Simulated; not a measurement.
Single-point calculation, with input and output: AcBr3

- system: AcBr3 (P6₃/m, 8 atoms in the cell)
- method: DFT PBEsol, scalar-relativistic, plane waves, PAW, no spin polarisation

Figures and captions count atoms from 1; the log counts them from 0 in places.

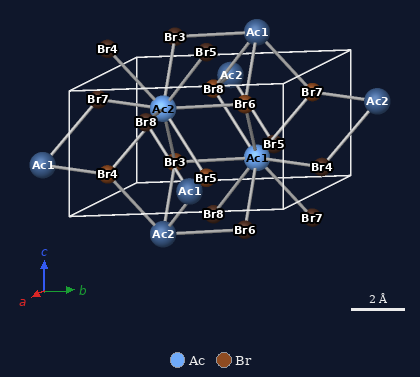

The input geometry (ball-and-stick view of the cell of the calculation, seen slightly off an axis; neighbours outside the cell are drawn fainter; atoms are numbered from 1 in the order of the input). Near neighbours in the crystal (not all of them lie inside the picture): Ac has 9 Br at 3.27 to 3.28 Å; Br has 3 Ac at 3.27 to 3.28 Å.

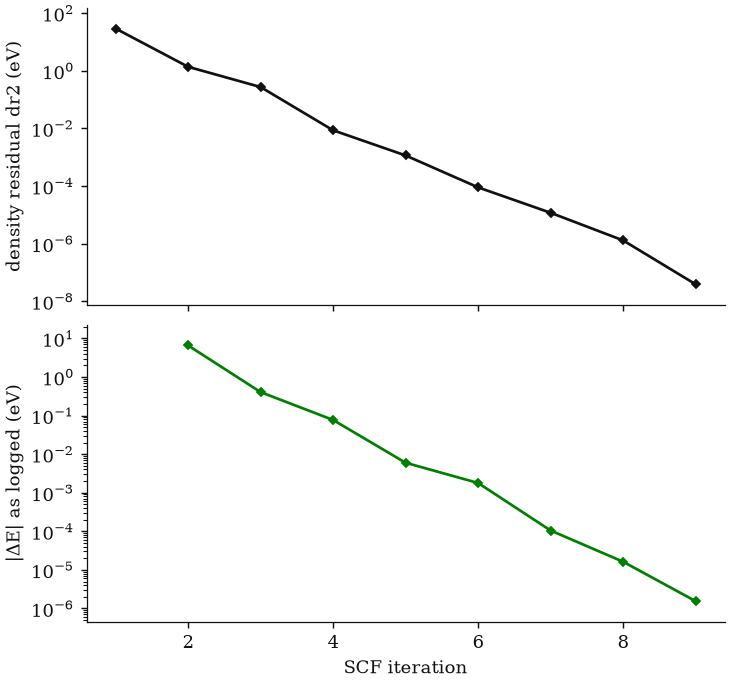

Convergence of the self-consistent field: density residual dr2 and size of the energy change against the SCF iteration. The residual falls at every step.

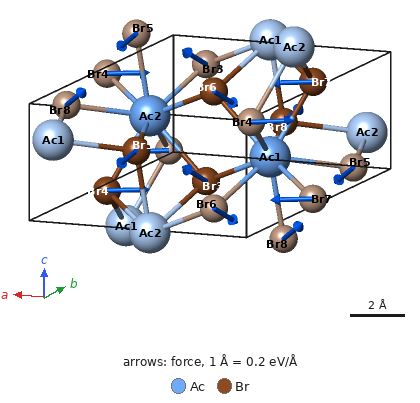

Forces on the atoms as blue arrows (ball-and-stick view of the cell of the calculation, seen at an oblique angle; neighbours outside the cell are drawn fainter; atoms are numbered from 1 in the order of the input). The largest act on all 6 Br atoms (0.33 eV/Å). The geometry is not a stationary point of this energy.

The input and output of the run follow.

Input file:
```yaml
crystal:
  lattice:
    - [8.3064548196, 0.0, 0.0]
    - [-4.1532274098, 7.1936008891, 0.0]
    - [0.0, 0.0, 4.8222747917]
  atoms:
    - { symbol: Ac, position: [0.3333333333, 0.6666666667, 0.25] }
    - { symbol: Ac, position: [0.6666666667, 0.3333333333, 0.75] }
    - { symbol: Br, position: [0.3858, 0.3009, 0.25] }
    - { symbol: Br, position: [0.6991, 0.0849, 0.25] }
    - { symbol: Br, position: [0.9151, 0.6142, 0.25] }
    - { symbol: Br, position: [0.6142, 0.6991, 0.75] }
    - { symbol: Br, position: [0.3009, 0.9151, 0.75] }
    - { symbol: Br, position: [0.0849, 0.3858, 0.75] }
basis:
  ecutwfc: 600
  ecutrho_ratio: 5
kpoints:
  mp_grid: { grid: [4, 4, 4] }
hamiltonian:
  xc: pbesol
scf:
  occupations: { method: gaussian, width: 0.05 }
output:
  forces: true
  stress: true
  eigenvalues: true
```

Run as:
```bash
dft run input.yaml --threads 8 --pin off --max-ram 12288MiB --backend cpu --events-out ev --progress --plain --runs-dir out
```

Log:
```
Engine: dft, aarch64-unknown-linux-gnu
Pseudopotentials: kind: paw
Pseudopotential: Ac, paw, valence charge 21, recommended cutoff 590 eV (normal), Ac.paw
Pseudopotential: Br, paw, valence charge 7, recommended cutoff 420 eV (normal), Br.paw
Functional definition: PBEsol
  exchange = pbesol_x
  correlation = pbesol_c
Crystal: 8 atoms, lattice volume = 288.147 Å³
Basis set: ecut = 600 eV, 9631 PW (Γ), exchange–correlation on 150×150×90 points (8 copies of the dense FFT grid, shifted against one another)
Bands: 51, of which v1, the nominal top of the filled ones, is band 42 counted from 1 (41 counted from 0)
Symmetry: 12 space group operations
Space group: P63/m (ITA 176), of the structure as read, at distance tolerance 6.6e-5 Å
k-points: 12 of 64
Non-local potential: Ac, projectors of the file, l = 0: 3, l = 1: 3, l = 2: 3, l = 3: 3
Non-local potential: Br, projectors of the file, l = 0: 2, l = 1: 2, l = 2: 2
PAW form: soft (Blöchl's): semilocal exchange-correlation on the pseudo side does not see the compensation charge
PAW frozen core: Ac, regenerated for the run's functional, and the local potential with it (the file was generated under x = pbe(κ = 0.804, μ = 0.2195149727645171), c = pbe(β = 0.06672455060314922))
PAW frozen core: Br, regenerated for the run's functional, and the local potential with it (the file was generated under x = pbe(κ = 0.804, μ = 0.2195149727645171), c = pbe(β = 0.06672455060314922))
PAW one-centre angular grid: Ac, 590 points (default); XC on 64 Gauss nodes
PAW one-centre angular grid: Br, 110 points (default); XC on 64 Gauss nodes
Initial density: superposition of atomic densities (chi_scale 0.1, normalization cell, long waves kept (reshape's long-wave potential 0.08 eV rms))
Initial wavefunctions: pseudopotential atomic-orbital guess
Functional: x = pbesol(κ = 0.804, μ = 0.12345679012345678), c = pbesol(β = 0.046)
SCF iter   1: F=—  HF=-48159.152633 eV  |F-HF|=—  |Δ(HF+E_count)|=         —  Δρ=5.57e-2  dr2=2.91e1  ethr=3.10e-3  ⟨swp⟩=19.4  Hψ=4578  notcnv=0
preconditioner: auto → Resta (q_TF=auto, 2.222 Å⁻¹)  ε∞=4.4  [insulator: Δε(μ)=1.931 eV  Ē_g=9.137 eV  σ=0.050 eV  W_gap=1.00  n_scr=56 (ndim 8)  ℏωp=16.9 eV  f_vac=0.089  D(μ)=0.00/eV (n_scr^D=0)  ε∞_Penn≈4.4]
SCF iter   2: F=—  HF=-48152.592101 eV  |F-HF|=—  |Δ(HF+E_count)|=    6.56e0  Δρ=1.38e-2  dr2=1.37e0  ethr=3.10e-3  ⟨swp⟩=9.3  Hψ=2415  notcnv=0  defer=58
SCF iter   3: F=—  HF=-48152.187103 eV  |F-HF|=—  |Δ(HF+E_count)|=   4.05e-1  Δρ=6.66e-3  dr2=2.72e-1  ethr=1.64e-3  ⟨swp⟩=6.9  Hψ=1254  notcnv=0  defer=37
automatic band count: iteration 3 solves 50 bands in place of 51: the levels show a gap, and the empty bands left out lie too high to hold charge; the band table lists the bands solved (type scf.n_extra_bands for more)
SCF iter   4: F=—  HF=-48152.110330 eV  |F-HF|=—  |Δ(HF+E_count)|=   7.68e-2  Δρ=1.37e-3  dr2=8.59e-3  ethr=3.24e-4  ⟨swp⟩=6.9  Hψ=1266  notcnv=0  defer=39
SCF iter   5: F=—  HF=-48152.116310 eV  |F-HF|=—  |Δ(HF+E_count)|=   5.98e-3  Δρ=3.70e-4  dr2=1.15e-3  ethr=1.02e-5  ⟨swp⟩=3.8  Hψ=1002  notcnv=0  defer=20
automatic band count: iteration 5 solves 49 bands in place of 50: the levels show a gap, and the empty bands left out lie too high to hold charge; the band table lists the bands solved (type scf.n_extra_bands for more)
SCF iter   6: F=—  HF=-48152.118100 eV  |F-HF|=—  |Δ(HF+E_count)|=   1.79e-3  Δρ=1.14e-4  dr2=8.99e-5  ethr=1.37e-6  ⟨swp⟩=2.0  Hψ=821  notcnv=0  defer=20
SCF iter   7: F=—  HF=-48152.118205 eV  |F-HF|=—  |Δ(HF+E_count)|=   1.05e-4  Δρ=4.46e-5  dr2=1.18e-5  ethr=1.07e-7  ⟨swp⟩=2.0  Hψ=926  notcnv=0  defer=20
SCF iter   8: F=—  HF=-48152.118221 eV  |F-HF|=—  |Δ(HF+E_count)|=   1.63e-5  Δρ=1.28e-5  dr2=1.30e-6  ethr=1.40e-8  ⟨swp⟩=2.7  Hψ=1047  notcnv=0  defer=20
SCF iter   9: F=-48152.118223 eV  HF=-48152.118223 eV  |F-HF|=2.71e-9  |Δ(HF+E_count)|=   1.55e-6  Δρ=2.55e-6  dr2=3.90e-8  ethr=1.19e-10  ⟨swp⟩=20.7  Hψ=4688  notcnv=0
SCF 1 converged in 9 iterations: F = -48152.118223 eV  dr2 = 3.90e-8
  greatest PAW one-centre occupation: 0.994 electrons in one spin orbital (limit 2), on the Ac atom at site 1 (counted from 0), in its partial waves of l = 2
SCF converged after 9 iterations
Free energy (F): -48152.118223 eV
Harris-Foulkes:  -48152.118223 eV  (|F-HF|=2.71e-9)
Internal energy: -48152.118223 eV  (E = F + TS)
E sigma→0 (E₀):  -48152.118223 eV
Fermi energy:    6.036942 eV
--- Per-component energies (eV) ---
  E_band       = -1625.600283
  E_kinetic    = 1586.558035
  E_local      = -10306.982171  (includes V_loc(G=0)·N_el)
  E_nonlocal   = 1689.427871
  E_hartree    = 3709.115416
  E_xc         = -2795.184348
  E_vxc        = -1068.574731  (∫ρ·V_xc dr)
  E_paw        = -36174.852324  (= ΣΔE_a)
  E_vpaw       = -944.267841  (= ΣTr[D̂ρ^β])
  E_aug_tail   = 0.001337  (compensation charges beyond the density's cutoff)
  E_ewald      = -5861.231278
  E_core_change = 1.029240  (= ΣΔE_core)
  E_smearing   = -0.000000  (= −TS)
  E_closure    = -0.000000  (closes the sum)
  Σ components = -48152.118223   (vs F -48152.118223, Δ=0.00e0)
--- Forces (eV/Å), atoms counted from 1 ---
  atom   1  Ac     0.00000000     0.00000000     0.00000000
  atom   2  Ac    -0.00000000    -0.00000000     0.00000000
  atom   3  Br     0.22834062     0.23214206     0.00000000
  atom   4  Br    -0.31521123     0.08167775     0.00000000
  atom   5  Br     0.08687061    -0.31381981     0.00000000
  atom   6  Br    -0.22834062    -0.23214206     0.00000000
  atom   7  Br     0.31521123    -0.08167775     0.00000000
  atom   8  Br    -0.08687061     0.31381981     0.00000000
  max |Σ_I F_I| component: 1.39e-17 eV/Å
--- Stress (GPa, compression-positive) ---
       -3.274660      -0.000000       0.000000
        0.000000      -3.274660       0.000000
        0.000000       0.000000      -3.869623
  P = ⅓ Tr σ = -3.4730 GPa (-34.730 kbar)
--- Band table (eV; the first three rows and the last of 12) ---
  k-point 0: bands = ["-69.1445", "-69.1445", "-69.1445", "-69.1445", "-69.1387", "-69.1387", "-69.1376", "-69.1376", "-69.1376", "-69.1376", "-29.9004", "-29.8983", "-10.1132", "-10.1132", "-9.7863", "-9.7863", "-9.4954", "-9.4646", "-9.4078", "-8.8040", "-8.6128", "-8.6128", "-8.2755", "-8.2755", "1.1469", "1.6386", "1.9898", "1.9898", "2.3349", "2.3981", "2.3981", "2.6343", "2.6343", "2.7059", "2.7059", "2.8181", "3.2789", "3.2789", "3.6222", "3.9548", "4.0247", "4.0247", "8.0457", "8.4402", "8.5445", "8.5445", "9.1107", "9.1107", "9.4838"]
  k-point 1: bands = ["-69.1445", "-69.1445", "-69.1445", "-69.1445", "-69.1387", "-69.1387", "-69.1376", "-69.1376", "-69.1376", "-69.1376", "-29.8987", "-29.8972", "-10.0102", "-9.9846", "-9.9846", "-9.9094", "-9.7125", "-9.7125", "-8.7686", "-8.7135", "-8.7135", "-8.4485", "-8.4350", "-8.4350", "1.2681", "1.8545", "1.8545", "1.9626", "1.9626", "2.0178", "2.4620", "2.6697", "2.6697", "2.7010", "3.2597", "3.2597", "3.3018", "3.3987", "3.3987", "3.5250", "3.7892", "3.7892", "8.4204", "8.5711", "8.5711", "9.2796", "9.2796", "9.3053", "9.6776"]
  k-point 2: bands = ["-69.1445", "-69.1445", "-69.1445", "-69.1445", "-69.1387", "-69.1387", "-69.1376", "-69.1376", "-69.1376", "-69.1376", "-29.8965", "-29.8965", "-10.2007", "-10.2007", "-9.7322", "-9.7322", "-9.7322", "-9.7322", "-8.7194", "-8.7194", "-8.7194", "-8.7194", "-8.3510", "-8.3510", "1.7842", "1.7842", "1.7842", "1.7842", "1.7938", "1.7938", "2.6268", "2.6268", "2.9555", "2.9555", "2.9555", "2.9555", "3.1990", "3.1990", "3.6500", "3.6500", "3.6500", "3.6500", "9.2562", "9.2562", "9.2562", "9.2562", "9.2983", "9.2983", "9.8206"]
  k-point 11: bands = ["-69.1445", "-69.1445", "-69.1445", "-69.1445", "-69.1387", "-69.1387", "-69.1376", "-69.1376", "-69.1376", "-69.1376", "-29.8965", "-29.8965", "-10.2615", "-10.2615", "-9.7414", "-9.7414", "-9.5737", "-9.5737", "-8.9175", "-8.9175", "-8.7127", "-8.7127", "-8.2388", "-8.2388", "1.2575", "1.2575", "1.7754", "1.7754", "2.0698", "2.0698", "2.5957", "2.5957", "2.9242", "2.9242", "3.1244", "3.1244", "3.3510", "3.3510", "3.6730", "3.6730", "3.7805", "3.7805", "9.1129", "9.1129", "9.2609", "9.2609", "9.4917", "9.4917", "9.8297"]
```

Key numbers:

```tsv
quantity	value
outcome	converged
space group (tolerance 0.01 Å)	P6₃/m (176)
electrons treated	84
free energy	−48152.1182 eV
Fermi energy	6.037 eV
gap on the k-point mesh	4.02 eV
pressure	−3.47 GPa
largest force (length of the vector)	0.326 eV/Å
hardware	8 threads of Arm Neoverse V2, 24 GiB of memory available, shared host
wall time	3.6 s (CPU time 26 s)
peak memory	1.9 GiB
```

Notes:

Spin–orbit coupling is left out, which matters for Ac.
